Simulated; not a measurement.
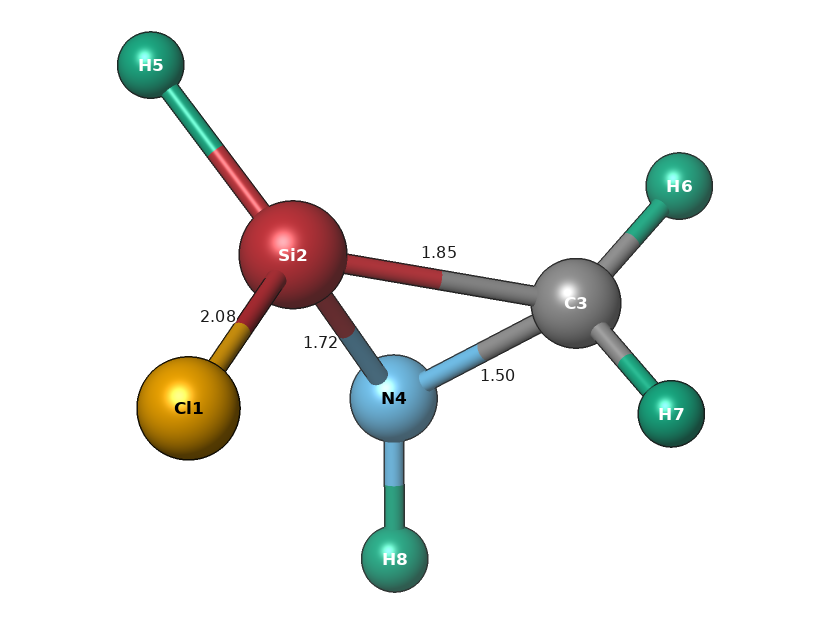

Bond lengths are marked in Å; every bond is drawn as one stick. The computed structure is the end point of a PBE-D4/def2-SVP optimisation. No frequency run is at hand to confirm it as a minimum.

Question: Which of the marked bonds are single, double, triple or aromatic?

Answer: Cl1–Si2 single; Si2–C3 single; Si2–N4 single; C3–N4 single.

Question: Write the SMILES.

Answer: Cl[Si@H]1CN1

Time and hardware: the run behind this (8 atoms in its input) took 18 s (wall time) on 2 threads of Intel Xeon Platinum 8259CL. The host was shared, and the program was a development build.
